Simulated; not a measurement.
Geometry relaxation of Sn22CdO48 (charge −1) (part 1 of 3)

The run: geometry relaxation of Sn22CdO48 (defect cell, 71 atoms in the cell, total charge −1). Method and program: DFT, PBEsol, PAW, plane waves.

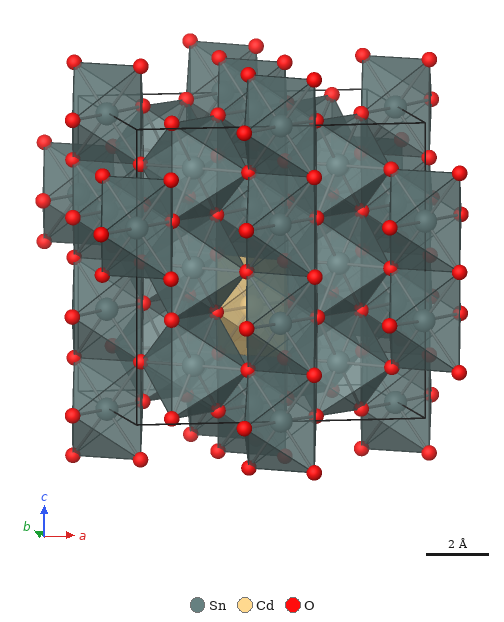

*The input geometry (polyhedral view of the cell of the calculation, seen slightly off an axis; polyhedra are completed across the faces of the cell). An atom can appear more than once, as a periodic image.*

## Results in brief

- outcome: converged
- electrons treated: 617
- free energy: −165974.5335 eV
- Fermi energy: 8.460 eV
- net moment of the cell: 5.00 μB
- largest force (length of the vector) at the end: 0.020 eV/Å
- hardware: 1 × NVIDIA H100 80GB HBM3, 4 threads of AMD EPYC, 65 GiB of memory available, shared host
- wall time: 38 s (CPU time 54 s)
- peak memory: 1.4 GiB

## Remarks

The cell is charged and computed with a neutralising background, so its energy and pressure depend on the cell and aren't those of a real crystal. The k-point mesh is coarse for a cell of this size, so the results may not be converged.

## The input
```yaml
crystal:
  lattice:
    - [9.538092, 0.000000, 0.000000]
    - [0.000000, 9.538092, 0.000000]
    - [0.000000, 0.000000, 9.636303]
  atoms:
    - { symbol: Sn, position: [0.995555, 0.997826, 0.330507] }
    - { symbol: Sn, position: [0.000910, 0.998525, 0.667058] }
    - { symbol: Sn, position: [0.998116, 0.499744, 0.996417] }
    - { symbol: Sn, position: [0.997478, 0.500043, 0.334829] }
    - { symbol: Sn, position: [0.998544, 0.502207, 0.667987] }
    - { symbol: Sn, position: [0.500089, 0.996166, 0.001870] }
    - { symbol: Sn, position: [0.498686, 0.998725, 0.332886] }
    - { symbol: Sn, position: [0.497818, 0.002374, 0.667476] }
    - { symbol: Sn, position: [0.500340, 0.498928, 0.999185] }
    - { symbol: Sn, position: [0.499086, 0.498992, 0.667701] }
    - { symbol: Sn, position: [0.248212, 0.253179, 0.167002] }
    - { symbol: Sn, position: [0.246914, 0.250015, 0.498560] }
    - { symbol: Sn, position: [0.248314, 0.253539, 0.835558] }
    - { symbol: Sn, position: [0.249437, 0.745323, 0.165410] }
    - { symbol: Sn, position: [0.248052, 0.750840, 0.501151] }
    - { symbol: Sn, position: [0.250525, 0.751092, 0.832414] }
    - { symbol: Sn, position: [0.750164, 0.250801, 0.166676] }
    - { symbol: Sn, position: [0.750751, 0.251649, 0.501282] }
    - { symbol: Sn, position: [0.747822, 0.250586, 0.833662] }
    - { symbol: Sn, position: [0.752462, 0.751088, 0.166398] }
    - { symbol: Sn, position: [0.753818, 0.749610, 0.503001] }
    - { symbol: Sn, position: [0.750213, 0.752443, 0.832997] }
    - { symbol: Cd, position: [0.499000, 0.498419, 0.333592], spin: 0.077 }
    - { symbol: O, position: [0.152517, 0.151667, 0.000126], spin: 0.077 }
    - { symbol: O, position: [0.153415, 0.157591, 0.333522] }
    - { symbol: O, position: [0.154393, 0.151068, 0.669431] }
    - { symbol: O, position: [0.152524, 0.650669, 0.002170] }
    - { symbol: O, position: [0.154014, 0.651124, 0.334643] }
    - { symbol: O, position: [0.155895, 0.652699, 0.667720] }
    - { symbol: O, position: [0.652814, 0.153323, 0.997648] }
    - { symbol: O, position: [0.657045, 0.152863, 0.332606] }
    - { symbol: O, position: [0.654115, 0.152479, 0.668528] }
    - { symbol: O, position: [0.652244, 0.653732, 0.000579] }
    - { symbol: O, position: [0.656129, 0.655029, 0.330330], spin: 0.077 }
    - { symbol: O, position: [0.654878, 0.655655, 0.667607] }
    - { symbol: O, position: [0.351872, 0.345938, 0.001292] }
    - { symbol: O, position: [0.344983, 0.343692, 0.334329], spin: 0.077 }
    - { symbol: O, position: [0.346418, 0.345163, 0.663931] }
    - { symbol: O, position: [0.342962, 0.848209, 0.997169] }
    - { symbol: O, position: [0.350823, 0.848140, 0.334772] }
    - { symbol: O, position: [0.349839, 0.846437, 0.667446] }
    - { symbol: O, position: [0.848143, 0.346426, 0.995289] }
    - { symbol: O, position: [0.846930, 0.345479, 0.329590] }
    - { symbol: O, position: [0.848294, 0.341455, 0.666651] }
    - { symbol: O, position: [0.847319, 0.844647, 0.002111], spin: 0.077 }
    - { symbol: O, position: [0.846423, 0.850320, 0.333252] }
    - { symbol: O, position: [0.846109, 0.844577, 0.665921] }
    - { symbol: O, position: [0.096329, 0.405138, 0.165726] }
    - { symbol: O, position: [0.098217, 0.403516, 0.503630] }
    - { symbol: O, position: [0.094981, 0.403910, 0.834264] }
    - { symbol: O, position: [0.098318, 0.903326, 0.162968], spin: 0.077 }
    - { symbol: O, position: [0.100156, 0.905239, 0.502244] }
    - { symbol: O, position: [0.099484, 0.899832, 0.838122], spin: 0.077 }
    - { symbol: O, position: [0.594585, 0.403593, 0.167642], spin: 0.077 }
    - { symbol: O, position: [0.594943, 0.405248, 0.496853], spin: 0.077 }
    - { symbol: O, position: [0.595352, 0.402955, 0.834642] }
    - { symbol: O, position: [0.595973, 0.902406, 0.165677] }
    - { symbol: O, position: [0.598104, 0.902449, 0.498181] }
    - { symbol: O, position: [0.596555, 0.904867, 0.835178] }
    - { symbol: O, position: [0.406780, 0.097488, 0.165176] }
    - { symbol: O, position: [0.402343, 0.097936, 0.498406] }
    - { symbol: O, position: [0.408947, 0.096262, 0.834234] }
    - { symbol: O, position: [0.406550, 0.597256, 0.165662], spin: 0.077 }
    - { symbol: O, position: [0.400728, 0.598024, 0.500440], spin: 0.077 }
    - { symbol: O, position: [0.402796, 0.597727, 0.833960] }
    - { symbol: O, position: [0.903829, 0.094086, 0.163822], spin: 0.077 }
    - { symbol: O, position: [0.901329, 0.097437, 0.498690] }
    - { symbol: O, position: [0.901531, 0.095454, 0.834082], spin: 0.077 }
    - { symbol: O, position: [0.904223, 0.595712, 0.161979] }
    - { symbol: O, position: [0.905298, 0.600971, 0.500845] }
    - { symbol: O, position: [0.900534, 0.599856, 0.831311] }
  symmetry: { detect: false }
kpoints:
  mp_grid: { grid: [1, 1, 1], shift: [0.25, 0.25, 0.25] }
hamiltonian:
  xc: pbesol
total_charge: -1
magnetization:
  spin_polarized: true
scf:
  occupations: { method: fermi_dirac, width: 0.01 }
relax:
  f_tol: 0.03
  max_steps: 80
  escape_saddle: false
  adjacent_minimum: "off"
output:
  forces: true
  eigenvalues: true
  populations: true
  charged_corrections: { epsilon: 12 }
```

Launch command:
```bash
dft run in.yaml --threads 4 --pin off --max-ram 61750MiB --runs-dir r --events-out ev --progress --plain --backend cuda --devices 0, --max-vram 37GiB
```

## What the program printed
```
Pseudopotentials: kind: paw
Functional definition: PBEsol
  exchange = pbesol_x
  correlation = pbesol_c
Crystal: 71 atoms, lattice volume = 876.665 Å³
Basis set: ecut = 420 eV, 17113 PW (Γ), exchange–correlation on 128×128×144 points (8 copies of the dense FFT grid, shifted against one another)
Bands: 381, of which v1, the nominal top of the filled ones, is band 309 counted from 1 (308 counted from 0)
Symmetry: 1 space group operations
k-points: 1
Non-local potential: Sn, projectors of the file, l = 0: 2, l = 1: 2, l = 2: 2, l = 3: 2
Non-local potential: Cd, projectors of the file, l = 0: 3, l = 1: 2, l = 2: 2, l = 3: 1
Non-local potential: O, projectors of the file, l = 0: 2, l = 1: 2, l = 2: 1
PAW form: soft (Blöchl's): semilocal exchange-correlation on the pseudo side does not see the compensation charge
PAW frozen core: Sn, regenerated for the run's functional, and the local potential with it (the file was generated under x = pbe(κ = 0.804, μ = 0.2195149727645171), c = pbe(β = 0.06672455060314922))
PAW frozen core: Cd, regenerated for the run's functional, and the local potential with it (the file was generated under x = pbe(κ = 0.804, μ = 0.2195149727645171), c = pbe(β = 0.06672455060314922))
PAW frozen core: O, regenerated for the run's functional, and the local potential with it (the file was generated under x = pbe(κ = 0.804, μ = 0.2195149727645171), c = pbe(β = 0.06672455060314922))
PAW one-centre angular grid: Sn, 590 points (default); XC on 64 Gauss nodes
PAW one-centre angular grid: Cd, 590 points (default); XC on 64 Gauss nodes
PAW one-centre angular grid: O, 110 points (default); XC on 64 Gauss nodes
Initial density: superposition of atomic densities (chi_scale 0.1, normalization cell, long waves kept (reshape's long-wave potential 0.68 eV rms))
Starting moments: Σ|m| = 1.001 μB on 13 of 71 sites
Initial wavefunctions: pseudopotential atomic-orbital guess
Functional: x = pbesol(κ = 0.804, μ = 0.12345679012345678), c = pbesol(β = 0.046)
SCF iter   1: F=—  HF=-165988.973111 eV  |F-HF|=—  |Δ(HF+E_count)|=         —  Δρ=4.61e-2 (↑4.28e-2 ↓4.61e-2)  dr2=8.71e1  dr2_m=1.23e-1  M=1.040 μB ∫|m|=1.174 μB  β_m=0.30  ethr=3.10e-3  ⟨swp⟩=5.0  Hψ=2742  notcnv=0  defer=50
preconditioner: auto → Resta (q_TF=auto, 2.573 Å⁻¹)  ε∞=3.6  [insulator: Δε(μ)=0.027 eV  Ē_g=19.350 eV  σ=0.010 eV  W_gap=0.58  n_scr=250 (ndim 8)  ℏωp=30.9 eV  f_vac=0.004  D(μ)=35.24/eV (n_scr^D=264)  ε∞_Penn≈3.6]
spin=Collinear: Resta preconditioning applied to the charge; magnetization (m = ρ↑ − ρ↓) channel mixes plain (no charge-response kernel on spin).
SCF iter   2: F=—  HF=-165977.709784 eV  |F-HF|=—  |Δ(HF+E_count)|=    1.13e1  Δρ=3.53e-2 (↑3.11e-2 ↓3.53e-2)  dr2=3.60e1  dr2_m=2.62e-1  M=1.442 μB ∫|m|=1.542 μB  β_m=0.30  ethr=3.10e-3  ⟨swp⟩=2.0  Hψ=1506  notcnv=0  defer=132
SCF iter   3: F=—  HF=-165976.888019 eV  |F-HF|=—  |Δ(HF+E_count)|=   8.22e-1  Δρ=3.44e-2 (↑2.97e-2 ↓3.44e-2)  dr2=4.82e1  dr2_m=3.55e-1  M=1.138 μB ∫|m|=1.284 μB  β_m=0.30  ethr=3.10e-3  ⟨swp⟩=2.0  Hψ=1190  notcnv=0  defer=132
SCF iter   4: F=—  HF=-165976.600590 eV  |F-HF|=—  |Δ(HF+E_count)|=   2.87e-1  Δρ=2.80e-2 (↑2.41e-2 ↓2.80e-2)  dr2=2.95e1  dr2_m=4.06e-1  M=1.013 μB ∫|m|=1.318 μB  β_m=0.30  ethr=3.10e-3  ⟨swp⟩=3.0  Hψ=905  notcnv=0  defer=132
SCF iter   5: F=—  HF=-165974.567829 eV  |F-HF|=—  |Δ(HF+E_count)|=    2.03e0  Δρ=3.11e-2 (↑2.87e-2 ↓3.11e-2)  dr2=4.97e1  dr2_m=4.20e-1  M=1.118 μB ∫|m|=1.326 μB  β_m=0.30  ethr=3.10e-3  ⟨swp⟩=2.0  Hψ=900  notcnv=0  defer=132
SCF iter   6: F=—  HF=-165975.112812 eV  |F-HF|=—  |Δ(HF+E_count)|=   5.45e-1  Δρ=2.37e-2 (↑1.91e-2 ↓2.37e-2)  dr2=2.41e1  dr2_m=3.46e-1  M=1.029 μB ∫|m|=1.342 μB  β_m=0.30  ethr=3.10e-3  ⟨swp⟩=4.5  Hψ=855  notcnv=0  defer=132
SCF iter   7: F=—  HF=-165975.155544 eV  |F-HF|=—  |Δ(HF+E_count)|=   4.27e-2  Δρ=2.85e-2 (↑1.85e-2 ↓2.85e-2)  dr2=2.71e1  dr2_m=5.71e-1  M=2.906 μB ∫|m|=2.949 μB  β_m=0.30  ethr=3.10e-3  ⟨swp⟩=2.0  Hψ=889  notcnv=0  defer=132
SCF iter   8: F=—  HF=-165974.323599 eV  |F-HF|=—  |Δ(HF+E_count)|=   8.32e-1  Δρ=1.68e-2 (↑1.54e-2 ↓1.68e-2)  dr2=1.70e1  dr2_m=1.55e-1  M=1.104 μB ∫|m|=1.660 μB  β_m=0.30  ethr=3.10e-3  ⟨swp⟩=2.0  Hψ=652  notcnv=0  defer=132
SCF iter   9: F=—  HF=-165973.946551 eV  |F-HF|=—  |Δ(HF+E_count)|=   3.77e-1  Δρ=2.45e-2 (↑1.46e-2 ↓2.45e-2)  dr2=1.88e1  dr2_m=6.25e-1  M=2.994 μB ∫|m|=3.069 μB  β_m=0.30  ethr=2.76e-3  ⟨swp⟩=1.5  Hψ=879  notcnv=0  defer=132
SCF iter  10: F=—  HF=-165973.395437 eV  |F-HF|=—  |Δ(HF+E_count)|=   5.51e-1  Δρ=1.21e-2 (↑8.93e-3 ↓1.21e-2)  dr2=6.14e0  dr2_m=1.87e-1  M=2.512 μB ∫|m|=2.643 μB  β_m=0.30  ethr=2.76e-3  ⟨swp⟩=2.0  Hψ=637  notcnv=0  defer=132
SCF iter  11: F=—  HF=-165973.169269 eV  |F-HF|=—  |Δ(HF+E_count)|=   2.26e-1  Δρ=9.90e-3 (↑6.87e-3 ↓9.90e-3)  dr2=2.26e0  dr2_m=3.00e-1  M=3.753 μB ∫|m|=3.831 μB  β_m=1.00  ethr=9.94e-4  ⟨swp⟩=1.0  Hψ=878  notcnv=0  defer=132
SCF iter  12: F=—  HF=-165973.535747 eV  |F-HF|=—  |Δ(HF+E_count)|=   3.66e-1  Δρ=2.36e-2 (↑7.42e-3 ↓2.36e-2)  dr2=1.03e1  dr2_m=1.04e0  M=4.999 μB ∫|m|=5.180 μB  β_m=0.30  ethr=3.66e-4  ⟨swp⟩=2.0  Hψ=856  notcnv=0  defer=132
SCF iter  13: F=—  HF=-165973.267256 eV  |F-HF|=—  |Δ(HF+E_count)|=   2.68e-1  Δρ=1.41e-2 (↑5.97e-3 ↓1.41e-2)  dr2=3.55e0  dr2_m=4.60e-1  M=4.987 μB ∫|m|=5.189 μB  β_m=0.30  ethr=3.66e-4  ⟨swp⟩=2.0  Hψ=731  notcnv=0  defer=132
SCF iter  14: F=—  HF=-165973.314659 eV  |F-HF|=—  |Δ(HF+E_count)|=   4.74e-2  Δρ=1.01e-2 (↑5.69e-3 ↓1.01e-2)  dr2=2.71e0  dr2_m=1.61e-1  M=5.000 μB ∫|m|=5.235 μB  β_m=0.30  ethr=3.66e-4  ⟨swp⟩=2.0  Hψ=891  notcnv=0  defer=132
SCF iter  15: F=—  HF=-165973.205174 eV  |F-HF|=—  |Δ(HF+E_count)|=   1.09e-1  Δρ=6.16e-3 (↑4.64e-3 ↓6.16e-3)  dr2=6.16e-1  dr2_m=1.42e-1  M=4.999 μB ∫|m|=5.273 μB  β_m=0.30  ethr=3.66e-4  ⟨swp⟩=2.0  Hψ=641  notcnv=0  defer=132
Mixer restart at iter 15: flushing history
spin-set hold released at iteration 15 (site moments contracting): the magnetisation degrees of freedom join the quasi-Newton model from the next iteration; the mixer history was flushed
SCF iter  16: F=—  HF=-165973.397329 eV  |F-HF|=—  |Δ(HF+E_count)|=   1.92e-1  Δρ=2.08e-2 (↑3.29e-3 ↓2.08e-2)  dr2=5.13e0  dr2_m=9.68e-1  M=4.999 μB ∫|m|=5.366 μB  β_m=0.11  ethr=9.99e-5  ⟨swp⟩=2.0  Hψ=967  notcnv=0  defer=132  recentre
SCF iter  17: F=—  HF=-165973.215648 eV  |F-HF|=—  |Δ(HF+E_count)|=   1.82e-1  Δρ=5.31e-3 (↑4.09e-3 ↓5.31e-3)  dr2=4.36e-1  dr2_m=1.07e-1  M=4.999 μB ∫|m|=5.290 μB  β_m=0.11  ethr=9.99e-5  ⟨swp⟩=2.0  Hψ=942  notcnv=0  defer=132
SCF iter  18: F=—  HF=-165973.227139 eV  |F-HF|=—  |Δ(HF+E_count)|=   1.15e-2  Δρ=1.04e-2 (↑3.26e-3 ↓1.04e-2)  dr2=8.28e-1  dr2_m=3.18e-1  M=5.000 μB ∫|m|=5.320 μB  β_m=0.02  ethr=7.07e-5  ⟨swp⟩=1.5  Hψ=879  notcnv=0  defer=132
SCF iter  19: F=—  HF=-165973.226011 eV  |F-HF|=—  |Δ(HF+E_count)|=   1.13e-3  Δρ=3.64e-3 (↑3.11e-3 ↓3.64e-3)  dr2=1.68e-2  dr2_m=8.49e-2  M=5.000 μB ∫|m|=5.316 μB  β_m=0.02  ethr=7.07e-5  ⟨swp⟩=1.5  Hψ=631  notcnv=0  defer=132
SCF iter  20: F=—  HF=-165973.246405 eV  |F-HF|=—  |Δ(HF+E_count)|=   2.04e-2  Δρ=3.42e-3 (↑2.52e-3 ↓3.42e-3)  dr2=1.95e-2  dr2_m=6.62e-2  M=5.000 μB ∫|m|=5.334 μB  β_m=0.09  ethr=2.72e-6  ⟨swp⟩=2.0  Hψ=878  notcnv=0  defer=132
relax step   1: F+E_penalty+E_count = -165973.28331584 eV  Δ(F+E_penalty+E_count) = +0.000e0 eV  max|allowed force component| = 1.797e0 eV/Å  Δτ_max = 0.0000 Å  (37 SCF iters, dr2 threshold 2.25e-5 eV, accepted)
Initial density: handed on by an earlier stage of this run
Starting moments: Σ|m| = 1.001 μB on 13 of 71 sites; this step starts from the density that it was given
Initial wavefunctions: those handed on with the density
preconditioner: auto → Resta (q_TF=auto, 2.573 Å⁻¹)  ε∞=3.7  [insulator: Δε(μ)=0.023 eV  Ē_g=18.962 eV  σ=0.010 eV  W_gap=0.52  n_scr=250 (ndim 8)  ℏωp=30.9 eV  f_vac=0.031  D(μ)=36.35/eV (n_scr^D=304)  ε∞_Penn≈3.7]
spin=Collinear: Resta preconditioning applied to the charge; magnetization (m = ρ↑ − ρ↓) channel mixes plain (no charge-response kernel on spin).
relax step   2: F+E_penalty+E_count = -165974.35610757 eV  Δ(F+E_penalty+E_count) = -1.073e0 eV  max|allowed force component| = 5.616e-1 eV/Å  Δτ_max = 0.1048 Å  (17 SCF iters, dr2 threshold 1.00e-4 eV, accepted)
preconditioner: auto → Kerker (q_TF=auto, 2.573 Å⁻¹)  [metal: Δε(μ)=0.021 eV  Ē_g=18.982 eV  σ=0.010 eV  W_gap=0.47  n_scr=250 (ndim 8)  ℏωp=30.9 eV  f_vac=0.032  D(μ)=38.99/eV (n_scr^D=340)]
spin=Collinear: Kerker preconditioning applied to the charge; magnetization (m = ρ↑ − ρ↓) channel mixes plain (no charge-response kernel on spin).
preconditioner: auto → Resta (q_TF=auto, 2.573 Å⁻¹)  ε∞=3.7  [insulator: Δε(μ)=0.053 eV  Ē_g=18.981 eV  σ=0.010 eV  W_gap=0.87  n_scr=250 (ndim 8)  ℏωp=30.9 eV  f_vac=0.032  D(μ)=12.19/eV (n_scr^D=56)  ε∞_Penn≈3.7]
spin=Collinear: Resta preconditioning applied to the charge; magnetization (m = ρ↑ − ρ↓) channel mixes plain (no charge-response kernel on spin).
```
